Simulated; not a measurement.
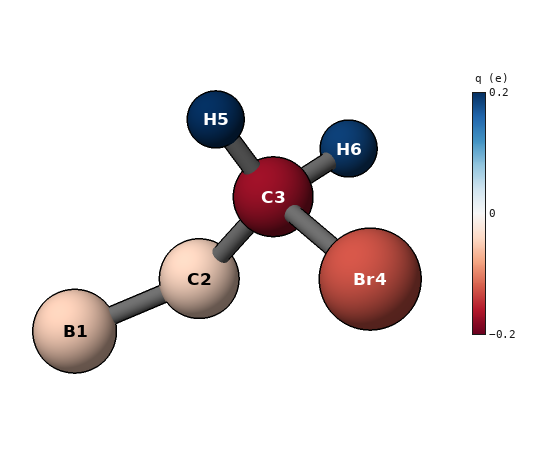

Atoms are coloured by their Mulliken charges. The computed structure is the end point of a PBE0-D4/def2-TZVP optimisation. No frequency run is at hand to confirm it as a minimum. Level of theory: RKS PBE0-D4/def2-TZVP.

**Which atom carries the highest charge (most positive or least negative)?**

H5 (0.20 e).

**And the lowest?**

C3 (−0.17 e).

List the Mulliken charges.

```tsv
atom	value (e)
B1	−0.05
C2	−0.04
C3	−0.17
Br4	−0.13
H5	0.20
H6	0.19
```

Mulliken values depend strongly on the basis set and can even reverse the polarity of a bond.

Run time: the PBE0-D4/def2-TZVP relaxation behind this (6 atoms in its input) took 41 s of wall time on 2 threads of AMD EPYC 7B13. The host was shared, so the time is rough. The program was a development build.
